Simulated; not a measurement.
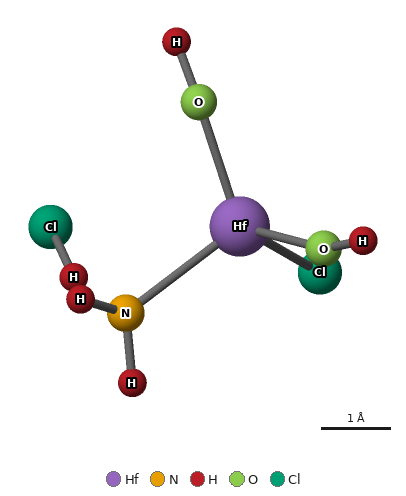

**Figure 1.** The structure as given in the input (ball-and-stick view, seen at a tilt). Sticks mark near contacts. Bond lengths as drawn: Cl–H 1.39 Å, Cl–Hf 2.39 Å, Hf–N 2.12 Å, Hf–O 1.92 Å, H–N 1.02 Å and H–O 0.96 Å.

# HfNH5Cl2O2: molecular dynamics (part 1 of 3)

System: HfNH5Cl2O2.
Method: RKS B3LYP/def2-SVP.

It belongs to a series of runs on one base structure; here: dynamics from the highest image of the converged band.

### Log
```
Engine: dft, x86_64-unknown-linux-gnu
Functional definition: B3LYP
  parameter a0 = 0.2
  parameter ax = 0.72
  parameter ac = 0.81
  exchange = (1 - a0 - ax)*slater_x + ax*b88_x + a0*exact_x
  correlation = (1 - ac)*vwn_rpa_c + ac*lyp_c
1395 factors; integrals over basis functions are off by at most 2.6e-4 eV
mean field evaluation 1: about -31997.5294 eV, gradient 9.5e1 eV
mean field evaluation 2: about -31922.3305 eV, gradient 2.1e2 eV
mean field evaluation 4: about -32013.5516 eV, gradient 1.5e1 eV
mean field evaluation 8: about -32014.0223 eV, gradient 5.7e-1 eV
mean field evaluation 16: about -32014.0232 eV, gradient 6.1e-5 eV
mean field -32014.02320283 eV, -1176.4936528195 hartree, gradient 6.1e-5 eV, S^2 0.000000; 0 other end points of the search recorded, 0 dependent functions left out
the calculation of the forces begins
reference -32014.02356323 eV, -1176.4936660641 hartree; 37, 37 occupied and 98, 98 virtual orbitals, 1395 factors
md step     0: t =     0.00 fs  T =   100.0 K  F+E_penalty+E_count = -32014.02320283 eV  E_kin = 0.116334 eV  conserved = -32013.90686883 eV  (29 SCF iters)
these checks for a lower state are left out or cut short: starts, cluster_reference, orbital_swaps, neighbouring_geometries, increment
1395 factors; integrals over basis functions are off by at most 2.6e-4 eV
mean field -32014.02079387 eV, -1176.4935642921 hartree, gradient 1.0e-5 eV, S^2 0.000000; 0 other end points of the search recorded, 0 dependent functions left out
the calculation of the forces begins
reference -32014.02115433 eV, -1176.4935775387 hartree; 37, 37 occupied and 98, 98 virtual orbitals, 1395 factors
md step     1: t =     0.50 fs  T =    98.0 K  F+E_penalty+E_count = -32014.02079387 eV  E_kin = 0.113969 eV  conserved = -32013.90682468 eV  (34 SCF iters)
[... from here on the SCF iterations and repeated set-up lines of each step are left out, up to the last step ...]
md step     2: t =     1.00 fs  T =    92.7 K  F+E_penalty+E_count = -32014.01457533 eV  E_kin = 0.107888 eV  conserved = -32013.90668769 eV  (34 SCF iters)
md step     3: t =     1.50 fs  T =    86.1 K  F+E_penalty+E_count = -32014.00670970 eV  E_kin = 0.100193 eV  conserved = -32013.90651625 eV  (34 SCF iters)
md step     4: t =     2.00 fs  T =    80.4 K  F+E_penalty+E_count = -32013.99987219 eV  E_kin = 0.093482 eV  conserved = -32013.90639008 eV  (34 SCF iters)
md step     5: t =     2.50 fs  T =    77.1 K  F+E_penalty+E_count = -32013.99602585 eV  E_kin = 0.089658 eV  conserved = -32013.90636793 eV  (34 SCF iters)
md step     6: t =     3.00 fs  T =    76.6 K  F+E_penalty+E_count = -32013.99552793 eV  E_kin = 0.089075 eV  conserved = -32013.90645311 eV  (34 SCF iters)
md step     7: t =     3.50 fs  T =    77.8 K  F+E_penalty+E_count = -32013.99707685 eV  E_kin = 0.090484 eV  conserved = -32013.90659319 eV  (34 SCF iters)
md step     8: t =     4.00 fs  T =    78.9 K  F+E_penalty+E_count = -32013.99850232 eV  E_kin = 0.091788 eV  conserved = -32013.90671439 eV  (34 SCF iters)
md step     9: t =     4.50 fs  T =    78.3 K  F+E_penalty+E_count = -32013.99790037 eV  E_kin = 0.091139 eV  conserved = -32013.90676122 eV  (34 SCF iters)
md step    10: t =     5.00 fs  T =    75.5 K  F+E_penalty+E_count = -32013.99450466 eV  E_kin = 0.087786 eV  conserved = -32013.90671865 eV  (34 SCF iters)
md step    11: t =     5.50 fs  T =    70.8 K  F+E_penalty+E_count = -32013.98894103 eV  E_kin = 0.082330 eV  conserved = -32013.90661085 eV  (34 SCF iters)
md step    12: t =     6.00 fs  T =    65.7 K  F+E_penalty+E_count = -32013.98286731 eV  E_kin = 0.076382 eV  conserved = -32013.90648535 eV  (34 SCF iters)
md step    13: t =     6.50 fs  T =    61.8 K  F+E_penalty+E_count = -32013.97823169 eV  E_kin = 0.071838 eV  conserved = -32013.90639372 eV  (34 SCF iters)
md step    14: t =     7.00 fs  T =    60.2 K  F+E_penalty+E_count = -32013.97645882 eV  E_kin = 0.070085 eV  conserved = -32013.90637347 eV  (34 SCF iters)
md step    15: t =     7.50 fs  T =    61.4 K  F+E_penalty+E_count = -32013.97785654 eV  E_kin = 0.071421 eV  conserved = -32013.90643506 eV  (34 SCF iters)
md step    16: t =     8.00 fs  T =    64.4 K  F+E_penalty+E_count = -32013.98145024 eV  E_kin = 0.074893 eV  conserved = -32013.90655769 eV  (34 SCF iters)
md step    17: t =     8.50 fs  T =    67.6 K  F+E_penalty+E_count = -32013.98531091 eV  E_kin = 0.078614 eV  conserved = -32013.90669657 eV  (30 SCF iters)
md step    18: t =     9.00 fs  T =    69.2 K  F+E_penalty+E_count = -32013.98726948 eV  E_kin = 0.080473 eV  conserved = -32013.90679664 eV  (34 SCF iters)
md step    19: t =     9.50 fs  T =    67.9 K  F+E_penalty+E_count = -32013.98577964 eV  E_kin = 0.078966 eV  conserved = -32013.90681332 eV  (34 SCF iters)
md step    20: t =    10.00 fs  T =    63.5 K  F+E_penalty+E_count = -32013.98060954 eV  E_kin = 0.073878 eV  conserved = -32013.90673173 eV  (34 SCF iters)
md step    21: t =    10.50 fs  T =    57.1 K  F+E_penalty+E_count = -32013.97305655 eV  E_kin = 0.066477 eV  conserved = -32013.90657951 eV  (34 SCF iters)
md step    22: t =    11.00 fs  T =    50.8 K  F+E_penalty+E_count = -32013.96549859 eV  E_kin = 0.059076 eV  conserved = -32013.90642212 eV  (34 SCF iters)
md step    23: t =    11.50 fs  T =    46.5 K  F+E_penalty+E_count = -32013.96037317 eV  E_kin = 0.054039 eV  conserved = -32013.90633450 eV  (34 SCF iters)
md step    24: t =    12.00 fs  T =    45.3 K  F+E_penalty+E_count = -32013.95903062 eV  E_kin = 0.052671 eV  conserved = -32013.90635928 eV  (33 SCF iters)
md step    25: t =    12.50 fs  T =    46.9 K  F+E_penalty+E_count = -32013.96108824 eV  E_kin = 0.054608 eV  conserved = -32013.90648016 eV  (34 SCF iters)
md step    26: t =    13.00 fs  T =    49.9 K  F+E_penalty+E_count = -32013.96467673 eV  E_kin = 0.058045 eV  conserved = -32013.90663198 eV  (34 SCF iters)
md step    27: t =    13.50 fs  T =    52.2 K  F+E_penalty+E_count = -32013.96742877 eV  E_kin = 0.060688 eV  conserved = -32013.90674068 eV  (34 SCF iters)
md step    28: t =    14.00 fs  T =    52.3 K  F+E_penalty+E_count = -32013.96762593 eV  E_kin = 0.060866 eV  conserved = -32013.90676020 eV  (34 SCF iters)
md step    29: t =    14.50 fs  T =    50.1 K  F+E_penalty+E_count = -32013.96492350 eV  E_kin = 0.058234 eV  conserved = -32013.90668926 eV  (34 SCF iters)
md step    30: t =    15.00 fs  T =    46.3 K  F+E_penalty+E_count = -32013.96039071 eV  E_kin = 0.053827 eV  conserved = -32013.90656376 eV  (34 SCF iters)
md step    31: t =    15.50 fs  T =    42.6 K  F+E_penalty+E_count = -32013.95596399 eV  E_kin = 0.049527 eV  conserved = -32013.90643738 eV  (24 SCF iters)
md step    32: t =    16.00 fs  T =    40.6 K  F+E_penalty+E_count = -32013.95360831 eV  E_kin = 0.047248 eV  conserved = -32013.90636045 eV  (25 SCF iters)
md step    33: t =    16.50 fs  T =    41.4 K  F+E_penalty+E_count = -32013.95452313 eV  E_kin = 0.048160 eV  conserved = -32013.90636280 eV  (25 SCF iters)
md step    34: t =    17.00 fs  T =    44.9 K  F+E_penalty+E_count = -32013.95867029 eV  E_kin = 0.052226 eV  conserved = -32013.90644413 eV  (25 SCF iters)
md step    35: t =    17.50 fs  T =    50.0 K  F+E_penalty+E_count = -32013.96477760 eV  E_kin = 0.058203 eV  conserved = -32013.90657507 eV  (25 SCF iters)
md step    36: t =    18.00 fs  T =    55.1 K  F+E_penalty+E_count = -32013.97080532 eV  E_kin = 0.064099 eV  conserved = -32013.90670649 eV  (34 SCF iters)
md step    37: t =    18.50 fs  T =    58.4 K  F+E_penalty+E_count = -32013.97471611 eV  E_kin = 0.067929 eV  conserved = -32013.90678716 eV  (31 SCF iters)
md step    38: t =    19.00 fs  T =    58.9 K  F+E_penalty+E_count = -32013.97528128 eV  E_kin = 0.068500 eV  conserved = -32013.90678152 eV  (34 SCF iters)
md step    39: t =    19.50 fs  T =    56.7 K  F+E_penalty+E_count = -32013.97262704 eV  E_kin = 0.065940 eV  conserved = -32013.90668706 eV  (34 SCF iters)
md step    40: t =    20.00 fs  T =    53.0 K  F+E_penalty+E_count = -32013.96825332 eV  E_kin = 0.061711 eV  conserved = -32013.90654274 eV  (34 SCF iters)
md step    41: t =    20.50 fs  T =    49.9 K  F+E_penalty+E_count = -32013.96441303 eV  E_kin = 0.057996 eV  conserved = -32013.90641749 eV  (34 SCF iters)
md step    42: t =    21.00 fs  T =    48.7 K  F+E_penalty+E_count = -32013.96304622 eV  E_kin = 0.056670 eV  conserved = -32013.90637645 eV  (34 SCF iters)
md step    43: t =    21.50 fs  T =    50.2 K  F+E_penalty+E_count = -32013.96478900 eV  E_kin = 0.058347 eV  conserved = -32013.90644195 eV  (34 SCF iters)
md step    44: t =    22.00 fs  T =    53.3 K  F+E_penalty+E_count = -32013.96863656 eV  E_kin = 0.062058 eV  conserved = -32013.90657860 eV  (34 SCF iters)
md step    45: t =    22.50 fs  T =    56.5 K  F+E_penalty+E_count = -32013.97247908 eV  E_kin = 0.065764 eV  conserved = -32013.90671527 eV  (34 SCF iters)
md step    46: t =    23.00 fs  T =    57.9 K  F+E_penalty+E_count = -32013.97418598 eV  E_kin = 0.067400 eV  conserved = -32013.90678631 eV  (34 SCF iters)
md step    47: t =    23.50 fs  T =    56.6 K  F+E_penalty+E_count = -32013.97262269 eV  E_kin = 0.065860 eV  conserved = -32013.90676268 eV  (34 SCF iters)
md step    48: t =    24.00 fs  T =    52.8 K  F+E_penalty+E_count = -32013.96811848 eV  E_kin = 0.061460 eV  conserved = -32013.90665885 eV  (34 SCF iters)
md step    49: t =    24.50 fs  T =    47.9 K  F+E_penalty+E_count = -32013.96226299 eV  E_kin = 0.055744 eV  conserved = -32013.90651922 eV  (34 SCF iters)
md step    50: t =    25.00 fs  T =    43.7 K  F+E_penalty+E_count = -32013.95721847 eV  E_kin = 0.050820 eV  conserved = -32013.90639853 eV  (33 SCF iters)
md step    51: t =    25.50 fs  T =    41.7 K  F+E_penalty+E_count = -32013.95486530 eV  E_kin = 0.048524 eV  conserved = -32013.90634092 eV  (33 SCF iters)
md step    52: t =    26.00 fs  T =    42.8 K  F+E_penalty+E_count = -32013.95610487 eV  E_kin = 0.049739 eV  conserved = -32013.90636598 eV  (34 SCF iters)
md step    53: t =    26.50 fs  T =    46.5 K  F+E_penalty+E_count = -32013.96054843 eV  E_kin = 0.054085 eV  conserved = -32013.90646333 eV  (34 SCF iters)
md step    54: t =    27.00 fs  T =    51.6 K  F+E_penalty+E_count = -32013.96667757 eV  E_kin = 0.060080 eV  conserved = -32013.90659726 eV  (34 SCF iters)
md step    55: t =    27.50 fs  T =    56.5 K  F+E_penalty+E_count = -32013.97240617 eV  E_kin = 0.065687 eV  conserved = -32013.90671912 eV  (34 SCF iters)
md step    56: t =    28.00 fs  T =    59.4 K  F+E_penalty+E_count = -32013.97585432 eV  E_kin = 0.069073 eV  conserved = -32013.90678157 eV  (31 SCF iters)
md step    57: t =    28.50 fs  T =    59.6 K  F+E_penalty+E_count = -32013.97608745 eV  E_kin = 0.069331 eV  conserved = -32013.90675635 eV  (34 SCF iters)
md step    58: t =    29.00 fs  T =    57.5 K  F+E_penalty+E_count = -32013.97354432 eV  E_kin = 0.066895 eV  conserved = -32013.90664951 eV  (34 SCF iters)
md step    59: t =    29.50 fs  T =    54.5 K  F+E_penalty+E_count = -32013.96991961 eV  E_kin = 0.063413 eV  conserved = -32013.90650705 eV  (34 SCF iters)
md step    60: t =    30.00 fs  T =    52.5 K  F+E_penalty+E_count = -32013.96743491 eV  E_kin = 0.061036 eV  conserved = -32013.90639941 eV  (34 SCF iters)
md step    61: t =    30.50 fs  T =    52.8 K  F+E_penalty+E_count = -32013.96775205 eV  E_kin = 0.061367 eV  conserved = -32013.90638538 eV  (34 SCF iters)
md step    62: t =    31.00 fs  T =    55.5 K  F+E_penalty+E_count = -32013.97107952 eV  E_kin = 0.064603 eV  conserved = -32013.90647616 eV  (34 SCF iters)
md step    63: t =    31.50 fs  T =    59.6 K  F+E_penalty+E_count = -32013.97600699 eV  E_kin = 0.069380 eV  conserved = -32013.90662671 eV  (34 SCF iters)
md step    64: t =    32.00 fs  T =    63.1 K  F+E_penalty+E_count = -32013.98019050 eV  E_kin = 0.073428 eV  conserved = -32013.90676286 eV  (34 SCF iters)
md step    65: t =    32.50 fs  T =    64.2 K  F+E_penalty+E_count = -32013.98148928 eV  E_kin = 0.074667 eV  conserved = -32013.90682237 eV  (33 SCF iters)
md step    66: t =    33.00 fs  T =    62.0 K  F+E_penalty+E_count = -32013.97893555 eV  E_kin = 0.072153 eV  conserved = -32013.90678289 eV  (34 SCF iters)
md step    67: t =    33.50 fs  T =    57.1 K  F+E_penalty+E_count = -32013.97309936 eV  E_kin = 0.066433 eV  conserved = -32013.90666586 eV  (34 SCF iters)
md step    68: t =    34.00 fs  T =    50.9 K  F+E_penalty+E_count = -32013.96577188 eV  E_kin = 0.059250 eV  conserved = -32013.90652178 eV  (33 SCF iters)
md step    69: t =    34.50 fs  T =    45.4 K  F+E_penalty+E_count = -32013.95918507 eV  E_kin = 0.052777 eV  conserved = -32013.90640757 eV  (33 SCF iters)
md step    70: t =    35.00 fs  T =    41.9 K  F+E_penalty+E_count = -32013.95511964 eV  E_kin = 0.048755 eV  conserved = -32013.90636513 eV  (33 SCF iters)
md step    71: t =    35.50 fs  T =    41.1 K  F+E_penalty+E_count = -32013.95424349 eV  E_kin = 0.047836 eV  conserved = -32013.90640721 eV  (33 SCF iters)
md step    72: t =    36.00 fs  T =    42.5 K  F+E_penalty+E_count = -32013.95590578 eV  E_kin = 0.049391 eV  conserved = -32013.90651473 eV  (34 SCF iters)
md step    73: t =    36.50 fs  T =    44.5 K  F+E_penalty+E_count = -32013.95843498 eV  E_kin = 0.051790 eV  conserved = -32013.90664450 eV  (34 SCF iters)
md step    74: t =    37.00 fs  T =    45.6 K  F+E_penalty+E_count = -32013.95981934 eV  E_kin = 0.053075 eV  conserved = -32013.90674422 eV  (34 SCF iters)
md step    75: t =    37.50 fs  T =    44.5 K  F+E_penalty+E_count = -32013.95853431 eV  E_kin = 0.051765 eV  conserved = -32013.90676946 eV  (31 SCF iters)
md step    76: t =    38.00 fs  T =    40.9 K  F+E_penalty+E_count = -32013.95423289 eV  E_kin = 0.047531 eV  conserved = -32013.90670217 eV  (34 SCF iters)
md step    77: t =    38.50 fs  T =    35.6 K  F+E_penalty+E_count = -32013.94800916 eV  E_kin = 0.041445 eV  conserved = -32013.90656450 eV  (34 SCF iters)
md step    78: t =    39.00 fs  T =    30.6 K  F+E_penalty+E_count = -32013.94203145 eV  E_kin = 0.035614 eV  conserved = -32013.90641768 eV  (34 SCF iters)
md step    79: t =    39.50 fs  T =    27.7 K  F+E_penalty+E_count = -32013.93858331 eV  E_kin = 0.032246 eV  conserved = -32013.90633696 eV  (34 SCF iters)
md step    80: t =    40.00 fs  T =    28.0 K  F+E_penalty+E_count = -32013.93891102 eV  E_kin = 0.032541 eV  conserved = -32013.90636970 eV  (33 SCF iters)
md step    81: t =    40.50 fs  T =    30.9 K  F+E_penalty+E_count = -32013.94250925 eV  E_kin = 0.036005 eV  conserved = -32013.90650413 eV  (33 SCF iters)
md step    82: t =    41.00 fs  T =    34.9 K  F+E_penalty+E_count = -32013.94730415 eV  E_kin = 0.040630 eV  conserved = -32013.90667453 eV  (34 SCF iters)
md step    83: t =    41.50 fs  T =    37.7 K  F+E_penalty+E_count = -32013.95065584 eV  E_kin = 0.043856 eV  conserved = -32013.90679958 eV  (34 SCF iters)
md step    84: t =    42.00 fs  T =    37.6 K  F+E_penalty+E_count = -32013.95060805 eV  E_kin = 0.043783 eV  conserved = -32013.90682540 eV  (34 SCF iters)
md step    85: t =    42.50 fs  T =    34.4 K  F+E_penalty+E_count = -32013.94673189 eV  E_kin = 0.039985 eV  conserved = -32013.90674717 eV  (33 SCF iters)
md step    86: t =    43.00 fs  T =    28.9 K  F+E_penalty+E_count = -32013.94021930 eV  E_kin = 0.033615 eV  conserved = -32013.90660393 eV  (34 SCF iters)
md step    87: t =    43.50 fs  T =    23.1 K  F+E_penalty+E_count = -32013.93328948 eV  E_kin = 0.026833 eV  conserved = -32013.90645652 eV  (34 SCF iters)
md step    88: t =    44.00 fs  T =    18.8 K  F+E_penalty+E_count = -32013.92824298 eV  E_kin = 0.021882 eV  conserved = -32013.90636134 eV  (34 SCF iters)
md step    89: t =    44.50 fs  T =    17.4 K  F+E_penalty+E_count = -32013.92657523 eV  E_kin = 0.020225 eV  conserved = -32013.90634983 eV  (34 SCF iters)
md step    90: t =    45.00 fs  T =    19.0 K  F+E_penalty+E_count = -32013.92847681 eV  E_kin = 0.022057 eV  conserved = -32013.90641964 eV  (35 SCF iters)
md step    91: t =    45.50 fs  T =    22.6 K  F+E_penalty+E_count = -32013.93286369 eV  E_kin = 0.026325 eV  conserved = -32013.90653902 eV  (35 SCF iters)
md step    92: t =    46.00 fs  T =    26.8 K  F+E_penalty+E_count = -32013.93787555 eV  E_kin = 0.031216 eV  conserved = -32013.90665993 eV  (35 SCF iters)
md step    93: t =    46.50 fs  T =    30.0 K  F+E_penalty+E_count = -32013.94163583 eV  E_kin = 0.034902 eV  conserved = -32013.90673432 eV  (34 SCF iters)
md step    94: t =    47.00 fs  T =    31.2 K  F+E_penalty+E_count = -32013.94301034 eV  E_kin = 0.036280 eV  conserved = -32013.90673013 eV  (30 SCF iters)
md step    95: t =    47.50 fs  T =    30.5 K  F+E_penalty+E_count = -32013.94210253 eV  E_kin = 0.035457 eV  conserved = -32013.90664538 eV  (34 SCF iters)
md step    96: t =    48.00 fs  T =    29.0 K  F+E_penalty+E_count = -32013.94026466 eV  E_kin = 0.033749 eV  conserved = -32013.90651540 eV  (34 SCF iters)
```

The B3LYP/def2-SVP dynamics run behind this (11 atoms in its input) took 3.8 min on 4 threads of AMD EPYC 9R45 (Zen 5), with a peak memory of 0.4 GiB. Launch command: `dft run input.yaml --threads 4 --pin off --max-ram 5120MiB --backend cpu --events-out ev --progress --plain --runs-dir out`. The host was shared with other jobs. The program was a development build.
